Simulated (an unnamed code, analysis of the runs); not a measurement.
# Conductance against length: trans-(CH=CH)1 chain with amine ends, between Au (111) faces with adatoms, and longer members, part 4 of 6

How fast does the conductance fall as the molecule grows?

unnamed code; DFT PBE, plane waves, PAW; relaxation of a junction, electrodes held but for their tips (the session's first sound run).

So far, conductance of the junction (G₀): step 3 (the open system, 84 atoms, molecule oligoene 1, amine ends …) 0.0415; step 6 (88 atoms, molecule oligoene 2, amine ends, units 2) 0.0511.

## Step 8: Relaxation of the scattering region, 92 atoms, molecule oligoene 3, amine ends, units 3

This step: DFT PBE, plane waves, PAW; relaxation of a junction, electrodes held but for their tips (unnamed code).

System of this step: trans-(CH=CH)3 chain with amine ends, between Au (111) faces with adatoms. The cell holds 92 atoms: 74 Au, 2 N, 6 C and 10 H. Its edges and angles: a = 8.825 Å, b = 8.825 Å, c = 31.941 Å, α = 90.0°, β = 90.0°, γ = 60.0°. Electrodes: Au (111) 3x3 face with an adatom; the apex atoms were set 10.661 Å apart; the free molecule is N/C=C/C=C/C=C/N. Regions: lower lead, 37 atoms (37 Au); bridge, 18 atoms (2 N, 6 C and 10 H); upper lead, 37 atoms (37 Au). The structure is stacked along c, and the current runs across the ab planes.

The bridge and the electrodes' tips relax, while 72 atoms stay at the lead's spacing, so that the ends still repeat as a lead.

Input file input.yaml:

```yaml
crystal:
  lattice:
    - [8.8246926292, 0.0, 0.0]
    - [4.4123463146, 7.6424079975, 0.0]
    - [0.0, 0.0, 31.9408916328]
  atoms:
    - { symbol: Au, position: [0.722222222, 0.722222222, 0.0] }
    - { symbol: Au, position: [0.722222222, 0.055555556, 0.0] }
    - { symbol: Au, position: [0.722222222, 0.388888889, 0.0] }
    - { symbol: Au, position: [0.055555556, 0.722222222, 0.0] }
    - { symbol: Au, position: [0.055555556, 0.055555556, 0.0] }
    - { symbol: Au, position: [0.055555556, 0.388888889, 0.0] }
    - { symbol: Au, position: [0.388888889, 0.722222222, 0.0] }
    - { symbol: Au, position: [0.388888889, 0.055555556, 0.0] }
    - { symbol: Au, position: [0.388888889, 0.388888889, 0.0] }
    - { symbol: Au, position: [0.833333333, 0.833333333, 0.075194429] }
    - { symbol: Au, position: [0.833333333, 0.166666667, 0.075194429] }
    - { symbol: Au, position: [0.833333333, 0.5, 0.075194429] }
    - { symbol: Au, position: [0.166666667, 0.833333333, 0.075194429] }
    - { symbol: Au, position: [0.166666667, 0.166666667, 0.075194429] }
    - { symbol: Au, position: [0.166666667, 0.5, 0.075194429] }
    - { symbol: Au, position: [0.5, 0.833333333, 0.075194429] }
    - { symbol: Au, position: [0.5, 0.166666667, 0.075194429] }
    - { symbol: Au, position: [0.5, 0.5, 0.075194429] }
    - { symbol: Au, position: [0.944444444, 0.944444444, 0.150388859] }
    - { symbol: Au, position: [0.944444444, 0.277777778, 0.150388859] }
    - { symbol: Au, position: [0.944444444, 0.611111111, 0.150388859] }
    - { symbol: Au, position: [0.277777778, 0.944444444, 0.150388859] }
    - { symbol: Au, position: [0.277777778, 0.277777778, 0.150388859] }
    - { symbol: Au, position: [0.277777778, 0.611111111, 0.150388859] }
    - { symbol: Au, position: [0.611111111, 0.944444444, 0.150388859] }
    - { symbol: Au, position: [0.611111111, 0.277777778, 0.150388859] }
    - { symbol: Au, position: [0.611111111, 0.611111111, 0.150388859] }
    - { symbol: Au, position: [0.055555556, 0.055555556, 0.225583288] }
    - { symbol: Au, position: [0.055555556, 0.388888889, 0.225583288] }
    - { symbol: Au, position: [0.055555556, 0.722222222, 0.225583288] }
[... 7 lines left out ...]
    - { symbol: "N", position: [0.293994523, 0.525271232, 0.339306809] }
    - { symbol: C, position: [0.382043644, 0.454172866, 0.375948453] }
    - { symbol: C, position: [0.396942713, 0.541448874, 0.408476235] }
    - { symbol: C, position: [0.492743323, 0.456043353, 0.446115549] }
    - { symbol: C, position: [0.507253177, 0.543958384, 0.478689785] }
    - { symbol: C, position: [0.603053751, 0.45855273, 0.516329093] }
    - { symbol: C, position: [0.617953887, 0.545828519, 0.548856778] }
    - { symbol: "N", position: [0.706003726, 0.474730037, 0.585498344] }
    - { symbol: H, position: [0.241342631, 0.456799759, 0.326246621] }
    - { symbol: H, position: [0.206460096, 0.655654015, 0.341079955] }
    - { symbol: H, position: [0.443549235, 0.312083401, 0.376481879] }
    - { symbol: H, position: [0.335540304, 0.683118694, 0.406968927] }
    - { symbol: H, position: [0.554673298, 0.314126731, 0.447278951] }
    - { symbol: H, position: [0.445323288, 0.685874931, 0.477526381] }
    - { symbol: H, position: [0.66445562, 0.316883057, 0.517836433] }
    - { symbol: H, position: [0.556449629, 0.687918024, 0.548323228] }
    - { symbol: H, position: [0.758655844, 0.54320163, 0.598558359] }
    - { symbol: H, position: [0.793538625, 0.344347401, 0.58372499] }
[... 29 lines left out ...]
    - { symbol: Au, position: [0.611111111, 0.944444444, 0.924805571] }
    - { symbol: Au, position: [0.611111111, 0.277777778, 0.924805571] }
    - { symbol: Au, position: [0.944444444, 0.611111111, 0.924805571] }
    - { symbol: Au, position: [0.944444444, 0.944444444, 0.924805571] }
    - { symbol: Au, position: [0.944444444, 0.277777778, 0.924805571] }
    - { symbol: Au, position: [0.277777778, 0.611111111, 0.924805571] }
    - { symbol: Au, position: [0.277777778, 0.944444444, 0.924805571] }
    - { symbol: Au, position: [0.277777778, 0.277777778, 0.924805571] }
kpoints:
  mp_grid: { grid: [2, 2, 1] }
scf:
  occupations: { method: fermi_dirac, width: 0.1 }
hamiltonian:
  xc: pbe
relax:
  constraints:
    - { sites: [0, 1, 2, 3, 4, 5, 6, 7, 8, 9, 10, 11, 12, 13, 14, 15, 16, 17, 18, 19, 20, 21, 22, 23, 24, 25, 26, 27, 28, 29, 30, 31, 32, 33, 34, 35, 56, 57, 58, 59, 60, 61, 62, 63, 64, 65, 66, 67, 68, 69, 70, 71, 72, 73, 74, 75, 76, 77, 78, 79, 80, 81, 82, 83, 84, 85, 86, 87, 88, 89, 90, 91] }
  f_tol: 0.05
  max_steps: 35
```

Launch:

```sh
dft run input.yaml --threads 16 --pin off --max-ram 61440MiB --backend cuda --events-out ev --progress --plain --runs-dir out --max-vram 78GiB
```

Numbers of over 12 decimals in the logs are rounded to 6 here.

The log of the run:

```text
[...]
SCF 1 converged in 7 iterations: F = -975474.273323 eV  dr2 = 1.08e-5
[...]
relax step   2: F+E_penalty+E_count = -975474.52812141 eV  Δ(F+E_penalty+E_count) = -2.548e-1 eV  max|allowed force component| = 7.026e-1 eV/Å  Δτ_max = 0.1937 Å  (5 SCF iters, dr2 threshold 9.67e-5 eV, accepted)
[...]
- { symbol: H, position: [0.761136, 0.266848, 0.585205] }
    - { symbol: Au, position: [0.488920, 0.506155, 0.632730] }
    - { symbol: Au, position: [0.277777778, 0.277778, 0.699222] }
    - { symbol: Au, position: [0.277778, 0.611111111, 0.699222] }
    - { symbol: Au, position: [0.277778, 0.944444, 0.699222] }
[...]
- { symbol: Au, position: [0.944444, 0.277778, 0.924806] }
    - { symbol: Au, position: [0.277778, 0.611111111, 0.924806] }
    - { symbol: Au, position: [0.277778, 0.944444, 0.924806] }
    - { symbol: Au, position: [0.277777778, 0.277778, 0.924806] }
[key lines of the parts left out:]
SCF converged after 7 iterations
```

Wall time 31 s (1 × NVIDIA GB200 with 16 threads of Arm Neoverse V2, shared host); peak memory 1.9 GiB.

Relaxation path:

| step | energy less that of the first step (eV) | largest force component (eV/Å) |
| --- | --- | --- |
| 1 | 0.0000 | 1.2440 |
| 2 | -0.2548 | 0.7026 |
| 3 | -0.3421 | 0.2305 |
| 4 | -0.3263 | 0.4407 |
| 5 | -0.3552 | 0.0350 |
| 6 | -0.3601 | 0.0945 |
| 7 | -0.3646 | 0.1262 |
| 8 | -0.3696 | 0.1731 |
| 9 | -0.3739 | 0.1516 |
| 10 | -0.3806 | 0.1597 |
| 11 | -0.3835 | 0.1460 |
| 12 | -0.3864 | 0.1205 |
| 13 | -0.3903 | 0.0613 |
| 14 | -0.3918 | 0.0850 |
| 15 | -0.3933 | 0.0426 |

Relaxation step 4 was tried and not accepted.

The atoms that moved most (Å):

| atom | dx | dy | dz | length |
| --- | --- | --- | --- | --- |
| H54 | -0.119 | -0.968 | 0.135 | 0.984 |
| H46 | 0.119 | 0.968 | -0.135 | 0.984 |
| H53 | 0.645 | -0.621 | -0.076 | 0.899 |
| H48 | -0.645 | 0.621 | 0.076 | 0.899 |
| H55 | -0.628 | -0.592 | 0.047 | 0.864 |
| H47 | 0.628 | 0.592 | -0.047 | 0.864 |
| H51 | 0.636 | -0.286 | -0.102 | 0.705 |
| H50 | -0.636 | 0.286 | 0.102 | 0.705 |

The largest force component on a free atom ends at 0.043 eV/Å, under the limit of 0.05. The apex atoms end 10.88 Å apart, and their nearest bridge atoms lie at 2.31 Å (Au–N) and 2.31 Å (Au–N).

## Step 9: Transmission, 92 atoms, molecule oligoene 3, amine ends, units 3

This step: DFT PBE, plane waves, PAW; transmission of a junction between electrodes (unnamed code).

The transmission is computed for this geometry in the same way.

Input file input.yaml:

```yaml
crystal:
  lattice:
    - [8.8246926292, 0.0, 0.0]
    - [4.4123463146, 7.6424079975, 0.0]
    - [0.0, 0.0, 31.9408916328]
  atoms:
    - { symbol: Au, position: [0.722222222, 0.722222222, -3.67e-08] }
    - { symbol: Au, position: [0.722222222, 0.055555556, -3.67e-08] }
    - { symbol: Au, position: [0.722222222, 0.388888889, -3.67e-08] }
    - { symbol: Au, position: [0.055555556, 0.722222222, -3.67e-08] }
    - { symbol: Au, position: [0.055555556, 0.055555556, -3.67e-08] }
    - { symbol: Au, position: [0.055555556, 0.388888889, -3.67e-08] }
    - { symbol: Au, position: [0.388888889, 0.722222222, -3.67e-08] }
    - { symbol: Au, position: [0.388888889, 0.055555556, -3.67e-08] }
    - { symbol: Au, position: [0.388888889, 0.388888889, -3.67e-08] }
    - { symbol: Au, position: [0.833333333, 0.833333333, 0.0751943928] }
    - { symbol: Au, position: [0.833333333, 0.166666667, 0.0751943928] }
    - { symbol: Au, position: [0.833333333, 0.5, 0.0751943928] }
    - { symbol: Au, position: [0.166666667, 0.833333333, 0.0751943928] }
    - { symbol: Au, position: [0.166666667, 0.166666667, 0.0751943928] }
    - { symbol: Au, position: [0.166666667, 0.5, 0.0751943928] }
    - { symbol: Au, position: [0.5, 0.833333333, 0.0751943928] }
    - { symbol: Au, position: [0.5, 0.166666667, 0.0751943928] }
    - { symbol: Au, position: [0.5, 0.5, 0.0751943928] }
    - { symbol: Au, position: [0.944444444, 0.944444444, 0.1503888223] }
    - { symbol: Au, position: [0.944444444, 0.277777778, 0.1503888223] }
    - { symbol: Au, position: [0.944444444, 0.611111111, 0.1503888223] }
    - { symbol: Au, position: [0.277777778, 0.944444444, 0.1503888223] }
    - { symbol: Au, position: [0.277777778, 0.277777778, 0.1503888223] }
    - { symbol: Au, position: [0.277777778, 0.611111111, 0.1503888223] }
    - { symbol: Au, position: [0.611111111, 0.944444444, 0.1503888223] }
    - { symbol: Au, position: [0.611111111, 0.277777778, 0.1503888223] }
    - { symbol: Au, position: [0.611111111, 0.611111111, 0.1503888223] }
    - { symbol: Au, position: [0.055555556, 0.055555556, 0.2255832513] }
    - { symbol: Au, position: [0.055555556, 0.388888889, 0.2255832513] }
    - { symbol: Au, position: [0.055555556, 0.722222222, 0.2255832513] }
[... 7 lines left out ...]
    - { symbol: "N", position: [0.2800576431, 0.6024314187, 0.3385214952] }
    - { symbol: C, position: [0.3297962552, 0.516870966, 0.3775288062] }
    - { symbol: C, position: [0.3920012272, 0.5716921362, 0.4093026393] }
    - { symbol: C, position: [0.4644742145, 0.4746753797, 0.4468770236] }
    - { symbol: C, position: [0.5355257855, 0.5253246203, 0.4779284739] }
    - { symbol: C, position: [0.6079987728, 0.4283078638, 0.5155028582] }
    - { symbol: C, position: [0.6702037448, 0.483129034, 0.5472766914] }
    - { symbol: "N", position: [0.7199423569, 0.3975685813, 0.5862840023] }
    - { symbol: H, position: [0.1915522095, 0.5834320726, 0.3220226483] }
    - { symbol: H, position: [0.2388639859, 0.7331521448, 0.3396005385] }
    - { symbol: H, position: [0.3297866453, 0.3933902184, 0.3788490533] }
    - { symbol: H, position: [0.3925325219, 0.6949006665, 0.4056993235] }
    - { symbol: H, position: [0.4639238004, 0.3515123921, 0.450463929] }
    - { symbol: H, position: [0.5360761996, 0.6484876079, 0.4743415685] }
    - { symbol: H, position: [0.6074674781, 0.3050993335, 0.519106174] }
    - { symbol: H, position: [0.6702133547, 0.6066097816, 0.5459564442] }
    - { symbol: H, position: [0.8084477905, 0.4165679274, 0.6027828492] }
    - { symbol: H, position: [0.7611360141, 0.2668478552, 0.5852049591] }
[... 29 lines left out ...]
    - { symbol: Au, position: [0.611111111, 0.944444444, 0.9248055343] }
    - { symbol: Au, position: [0.611111111, 0.277777778, 0.9248055343] }
    - { symbol: Au, position: [0.944444444, 0.611111111, 0.9248055343] }
    - { symbol: Au, position: [0.944444444, 0.944444444, 0.9248055343] }
    - { symbol: Au, position: [0.944444444, 0.277777778, 0.9248055343] }
    - { symbol: Au, position: [0.277777778, 0.611111111, 0.9248055343] }
    - { symbol: Au, position: [0.277777778, 0.944444444, 0.9248055343] }
    - { symbol: Au, position: [0.277777778, 0.277777778, 0.9248055343] }
kpoints:
  mp_grid: { grid: [4, 4, 1] }
scf:
  occupations: { method: fermi_dirac, width: 0.1 }
hamiltonian:
  xc: pbe
output:
  transmission: { leads: [[83, 0]], e_range: [-0.7, 0.7], de: 0.035, kmesh: [4, 4] }
  dos: { projected: true, e_range: [-5, 4] }
  write_potential: true
  write_density: true
  volumetric_format: npy
```

The log of the run:

```text
[...]
Crystal: 92 atoms, lattice volume = 2154.154 Å³
Basis set: ecut = 420 eV, 42137 PW (Γ)
Bands: 870, of which v1, the nominal top of the filled ones, is band 725 counted from 1 (724 counted from 0)
Symmetry: 2 space group operations
[...]
k-points: 10 of 16
[...]
transmission: 441 of 490 steps passed
[...]
SCF converged after 9 iterations
[...]
--- Transmission ---
  basis      : 595 plane waves across, 49 finite elements along
  points     : 10, standing for a mesh of 4 x 4
  on the GPU : 10 of these points
[...]
filled         : 0.5 meV under the level at which it is neutral
    channels       : 7.687500e0 a spin
[...]
junction   : crystal 0 to crystal 0, -0.50 to 29.04 Å
    transmission   : 4.864360e-2 a spin
[...]
resistance     : 1.7637e-1 Ω µm² beyond half of each lead's own
```

Elapsed: 3.2 min, on 1 × NVIDIA GB200 with 16 threads; peak memory 18 GiB; 24 min of CPU time.

The transmission, one spin by energy, zero at the Fermi level:

| energy (eV) | transmission, one spin |
| --- | --- |
| -0.700 | 0.517 |
| -0.595 | 0.311 |
| -0.490 | 0.203 |
| -0.385 | 0.119 |
| -0.280 | 0.0851 |
| -0.175 | 0.0669 |
| -0.070 | 0.0545 |
| 0.000 | 0.0486 |
| 0.070 | 0.0445 |
| 0.175 | 0.0423 |
| 0.210 | 0.0496 |
| 0.280 | 0.0235 |
| 0.385 | 0.0191 |
| 0.490 | 0.0179 |
| 0.595 | 0.0177 |
| 0.700 | 0.0184 |

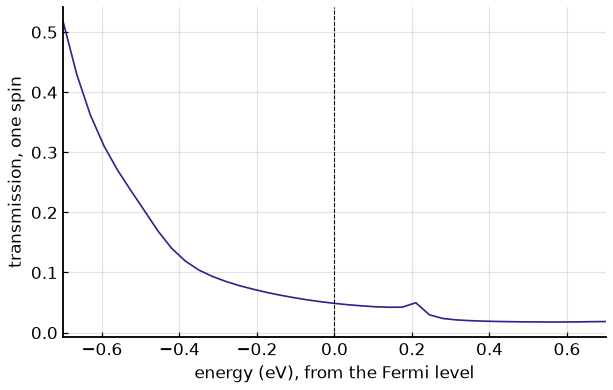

Transmission, one spin, plotted against energy.

The conductance is 0.0490 G₀. The conductance is 0.96 times that of the last run that gave one. The lead's Hamiltonian steps by 30.3 meV, which the program calls too much for a lead. The largest term of the program's error estimate is 38 %, from the k-mesh.

## Step 10: Landauer integrals, 92 atoms

This step: Landauer integrals over the computed T(E), interpolated linearly between its energies (analysis of the runs above).

The thermopower is 10.7 μV/K. The Lorenz ratio is 1.02, where the Wiedemann-Franz law gives 1. These values rest on a semilocal level alignment and on the mesh across the current. Moving the level by up to 0.1 eV either way gives 5.6 to 14 μV/K.

[end of part 4 of 6]

[Logs are printed without paths, hosts, clocks, repeated set-up lines and the standing remarks that a program may print on its own settings, such as how far it seeks lower states.]

[Hosts, paths, dates, database ids (printed as entryN), source tags and the programs' standing remarks are cut or masked in the printed files.]
